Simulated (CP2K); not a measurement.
# CH6O3Sn (SMILES C[Sn](O)(O)O): PBE/DZVP-MOLOPT-SR-GTH (core potential)

What is the vertical ionisation energy of CH6O3Sn at PBE/DZVP-MOLOPT-SR-GTH (core potential)? 

Program for the calculation: CP2K 2026.2.

1 further run of the same task is left out (set aside as unsound or not needed).

## 1. Starting point

The species is CH6O3Sn (11 atoms), meant as a singlet with charge 0. SMILES: `C[Sn](O)(O)O`. The shape is that of a PBE0-D4/def2-TZVP optimisation. This is one conformer, not always the lowest.

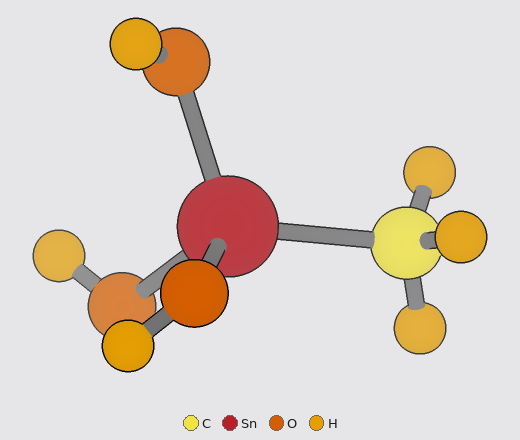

The structure, seen from a chosen angle (carbon yellow, tin red, oxygen orange, hydrogen amber).

## 2. A single-point energy at PBE/DZVP-MOLOPT-SR-GTH (core potential)

job.inp reads:

```
&GLOBAL
 PROJECT job
 RUN_TYPE ENERGY
 PRINT_LEVEL MEDIUM
&END GLOBAL
&FORCE_EVAL
 METHOD Quickstep
 &DFT
  BASIS_SET_FILE_NAME BASIS_MOLOPT
  POTENTIAL_FILE_NAME GTH_POTENTIALS
  CHARGE 0
  MULTIPLICITY 1
  &QS
   METHOD GPW
   EPS_DEFAULT 1.0E-10
  &END QS
  &MGRID
   CUTOFF 400
   REL_CUTOFF 50
   NGRIDS 4
  &END MGRID
  &POISSON
   PERIODIC NONE
   POISSON_SOLVER MULTIPOLE
  &END POISSON
  &SCF
   SCF_GUESS ATOMIC
   EPS_SCF 1.0E-06
   MAX_SCF 150
   ADDED_MOS 3
   &DIAGONALIZATION
    ALGORITHM STANDARD
   &END DIAGONALIZATION
   &MIXING
    METHOD BROYDEN_MIXING
    ALPHA 0.3
    NBUFFER 8
   &END MIXING
  &END SCF
  &XC
   &XC_FUNCTIONAL PBE
   &END XC_FUNCTIONAL
  &END XC
  &PRINT
   &MOMENTS
    PERIODIC F
    REFERENCE COM
    MAX_MOMENT 1
   &END MOMENTS
   &MO ON
    ENERGIES T
    OCCUPATION_NUMBERS T
    NDIGITS 6
    &EACH
     QS_SCF 0
    &END EACH
    ADD_LAST NUMERIC
   &END MO
   &HIRSHFELD OFF
   &END HIRSHFELD
  &END PRINT
 &END DFT
 &SUBSYS
  &CELL
   ABC [angstrom] 11.6 10.9 10.5
   PERIODIC NONE
  &END CELL
  &COORD
   UNIT bohr
   C     -3.0892865     1.5523155     0.3046427
   Sn     0.4577295    -0.2296773    -0.0451456
   O      1.2441390    -2.4076245     2.8442646
   O      3.2465495     2.1924414    -0.3026585
   O      0.6775802    -2.3809226    -3.0508872
   H     -2.8580218     3.3092506     1.3510030
   H     -3.8301725     1.9485344    -1.5740096
   H     -4.3732987     0.3001452     1.3139266
   H      2.8957407    -2.0662076     3.5172716
   H      4.3340113     1.8224330    -1.7090116
   H      1.2950293    -4.0407069    -2.6493960
  &END COORD
  &TOPOLOGY
   &CENTER_COORDINATES
   &END CENTER_COORDINATES
  &END TOPOLOGY
  &KIND C
   BASIS_SET DZVP-MOLOPT-SR-GTH-q4
   POTENTIAL GTH-PBE-q4
  &END KIND
  &KIND Sn
   BASIS_SET DZVP-MOLOPT-SR-GTH-q4
   POTENTIAL GTH-PBE-q4
  &END KIND
  &KIND O
   BASIS_SET DZVP-MOLOPT-SR-GTH-q6
   POTENTIAL GTH-PBE-q6
  &END KIND
  &KIND H
   BASIS_SET DZVP-MOLOPT-SR-GTH-q1
   POTENTIAL GTH-PBE-q1
  &END KIND
 &END SUBSYS
&END FORCE_EVAL
```

Started as:

```
$ OMP_NUM_THREADS=1 cp2k.psmp -i job.inp -o job.out
```

Standard output:

```text
CP2K| version string:                                       CP2K version 2026.2
[...]
 GLOBAL| Method name                                                        CP2K
[...]
 GLOBAL| Run type                                                         ENERGY
[...]
 DFT| Spin restricted Kohn-Sham (RKS) calculation                            RKS
 DFT| Multiplicity                                                             1
[...]
 DFT| Charge                                                                   0
[...]
 FUNCTIONAL| PBE:
 QS| Method:                                                                 GPW
[...]
 QS| Density cutoff [a.u.]:                                                200.0
[...]
 QS| Relative density cutoff [a.u.]:                                        25.0
[...]
                             - Atoms:                                         11
[...]
                             - Spherical basis functions:                     95
[...]
 Number of electrons:                                                         32
[...]
     1 NoMix/Diag. 0.30E+00    2.7     1.02931380       -59.8776791895 -5.99E+01
[...]
    20 Broy./Diag. 0.30E+00    6.1     0.00000084       -60.8209851391 -3.15E-06
  *** SCF run converged in    20 steps ***
[...]
  Overlap energy of the core charge distribution:               0.00000136067993
  Self energy of the core charge distribution:               -153.83683104653531
  Core Hamiltonian energy:                                     44.46492946953811
  Hartree energy:                                              64.05918172506441
  Exchange-correlation energy:                                -15.50826664786467
  Total energy:                                               -60.82098513911754
[...]
                     Mulliken Population Analysis
 #  Atom  Element  Kind  Atomic population                           Net charge
       1     C        1          4.414581                             -0.414581
       2     Sn       2          2.544631                              1.455369
       3     O        3          6.571285                             -0.571285
       4     O        3          6.571663                             -0.571663
       5     O        3          6.571323                             -0.571323
       6     H        4          0.913881                              0.086119
       7     H        4          0.913934                              0.086066
       8     H        4          0.913879                              0.086121
       9     H        4          0.861582                              0.138418
      10     H        4          0.861713                              0.138287
      11     H        4          0.861529                              0.138471
 # Total charge                             32.000000                 -0.000000
[...]
  Dipole moment [Debye]
    X= -0.5492930E+00 Y=  0.2697894E+00 Z=  0.5477952E-01  Total=      0.6144184
 ENERGY| Total FORCE_EVAL ( QS ) energy [hartree]            -60.820985139117539
[...]
```

Wall time 84 s (1 thread of Intel Xeon at 2.70GHz, shared host); peak memory 1.8 GiB.

## 3. The doublet cation at the same level

molecule.inp reads:

```
&GLOBAL
    PROJECT molecule
    RUN_TYPE ENERGY
    PRINT_LEVEL MEDIUM
&END GLOBAL

&FORCE_EVAL
    METHOD QS
    &DFT
        BASIS_SET_FILE_NAME BASIS_MOLOPT
        POTENTIAL_FILE_NAME GTH_POTENTIALS
        CHARGE 1
        MULTIPLICITY 2
        SPIN_POLARIZED T
        &QS
            METHOD GPW
            EPS_DEFAULT 1.0E-10
        &END QS
        &MGRID
            CUTOFF 400
            REL_CUTOFF 50
            NGRIDS 4
        &END MGRID
        &POISSON
            PERIODIC NONE
            POISSON_SOLVER MULTIPOLE
        &END POISSON
        ! SCF settings
        &SCF
            SCF_GUESS ATOMIC
            EPS_SCF 1.0E-05
            MAX_SCF 40
            &OT
                MINIMIZER DIIS
                PRECONDITIONER FULL_ALL
            &END OT
            &OUTER_SCF
                EPS_SCF 1.0E-05
                MAX_SCF 2
            &END OUTER_SCF
        &END SCF
        ! functional
        &XC
            &XC_FUNCTIONAL PBE
            &END XC_FUNCTIONAL
        &END XC
        &PRINT
            &MOMENTS
                PERIODIC F
                REFERENCE COM
                MAX_MOMENT 1
            &END MOMENTS
            &MO_CUBES
                NLUMO 2
                NHOMO -1
                WRITE_CUBE F
            &END MO_CUBES
            &HIRSHFELD OFF
            &END HIRSHFELD
        &END PRINT
    &END DFT
    &SUBSYS
        ! box in angstrom
        &CELL
            ABC 11.6 10.9 10.5
            PERIODIC NONE
        &END CELL
        &COORD
            C     -1.634780     0.821450     0.161210
            Sn     0.242220    -0.121540    -0.023890
            O      0.658370    -1.274060     1.505120
            O      1.718000     1.160190    -0.160160
            O      0.358560    -1.259930    -1.614460
            H     -1.512400     1.751180     0.714920
            H     -2.026840     1.031120    -0.832930
            H     -2.314250     0.158830     0.695300
            H      1.532360    -1.093390     1.861260
            H      2.293460     0.964390    -0.904370
            H      0.685300    -2.138250    -1.402000
        &END COORD
        &TOPOLOGY
            &CENTER_COORDINATES
            &END CENTER_COORDINATES
        &END TOPOLOGY
        &KIND C
            BASIS_SET DZVP-MOLOPT-SR-GTH-q4
            POTENTIAL GTH-PBE-q4
        &END KIND
        &KIND Sn
            BASIS_SET DZVP-MOLOPT-SR-GTH-q4
            POTENTIAL GTH-PBE-q4
        &END KIND
        &KIND O
            BASIS_SET DZVP-MOLOPT-SR-GTH-q6
            POTENTIAL GTH-PBE-q6
        &END KIND
        &KIND H
            BASIS_SET DZVP-MOLOPT-SR-GTH-q1
            POTENTIAL GTH-PBE-q1
        &END KIND
    &END SUBSYS
&END FORCE_EVAL
```

Started as:

```
$ OMP_NUM_THREADS=1 cp2k.psmp molecule.inp > molecule.out
```

Standard output:

```text
CP2K| version string:                                       CP2K version 2026.2
[...]
 GLOBAL| Method name                                                        CP2K
[...]
 GLOBAL| Run type                                                         ENERGY
[...]
 DFT| Spin unrestricted (spin-polarized) Kohn-Sham calculation               UKS
 DFT| Multiplicity                                                             2
[...]
 DFT| Charge                                                                   1
[...]
 FUNCTIONAL| PBE:
 QS| Method:                                                                 GPW
[...]
 QS| Density cutoff [a.u.]:                                                200.0
[...]
 QS| Relative density cutoff [a.u.]:                                        25.0
[...]
                             - Atoms:                                         11
[...]
                             - Spherical basis functions:                     95
[...]
 Number of electrons:                                                         16
[...]
     1 OT DIIS     0.15E+00    7.3     0.07641124       -57.8278323373 -5.78E+01
[...]
    21 OT DIIS     0.15E+00    6.2     0.00000846       -60.4618097929 -3.26E-07
  *** SCF run converged in    21 steps ***
[...]
  Overlap energy of the core charge distribution:               0.00000136067993
  Self energy of the core charge distribution:               -153.83683104653531
  Core Hamiltonian energy:                                     44.14424881184663
  Hartree energy:                                              64.37876584931809
  Exchange-correlation energy:                                -15.14799476822678
  Total energy:                                               -60.46180979291744
[...]
                     Mulliken Population Analysis
 #  Atom  Element  Kind  Atomic population (alpha,beta) Net charge  Spin moment
       1     C        1         2.242239     2.062812    -0.305052     0.179427
       2     Sn       2         1.183132     1.231601     1.585267    -0.048469
       3     O        3         3.347112     3.052345    -0.399457     0.294767
       4     O        3         3.346999     3.052427    -0.399426     0.294572
       5     O        3         3.347582     3.051282    -0.398864     0.296300
       6     H        4         0.441950     0.441110     0.116940     0.000840
       7     H        4         0.441982     0.441160     0.116859     0.000822
       8     H        4         0.441988     0.441159     0.116853     0.000830
       9     H        4         0.402347     0.408694     0.188959    -0.006347
      10     H        4         0.402418     0.408774     0.188808    -0.006356
      11     H        4         0.402250     0.408636     0.189114    -0.006386
 # Total charge and spin       16.000000    15.000000     1.000000     1.000000
[...]
  Dipole moment [Debye]
    X= -0.1196589E+00 Y=  0.4388490E-01 Z=  0.7341282E-02  Total=      0.1276638
[...]
 HOMO - LUMO gap [eV] :    0.329788
 ENERGY| Total FORCE_EVAL ( QS ) energy [hartree]            -60.461809792917435
[...]
```

Run time: 10 min. Hardware: 1 thread of Intel Xeon at 2.70GHz, shared host; peak memory 1.3 GiB.

## 4. Outcome

At PBE/DZVP-MOLOPT-SR-GTH (core potential):

| quantity | value |
| --- | --- |
| singlet CH6O3Sn: total energy | -60.82099 Eh |
| singlet CH6O3Sn: dipole moment | 0.61 D |
| singlet CH6O3Sn: HOMO energy | -6.83 eV |
| singlet CH6O3Sn: LUMO energy | -1.52 eV |
| singlet CH6O3Sn: HOMO–LUMO gap | 5.31 eV |
| doublet cation: total energy | -60.46181 Eh |
| doublet cation: HOMO energy (highest over α and β) | -13.03 eV |
| doublet cation: LUMO energy (lowest over α and β) | -12.70 eV |
| doublet cation: ⟨S²⟩ | 0.755 |
| vertical ionisation energy (to the doublet cation) | 9.774 eV |

What this shows: The vertical ionisation energy comes to 9.77 eV (225 kcal/mol). −ε(HOMO) before ionisation, 6.83 eV, is 2.94 eV below this ionisation energy.
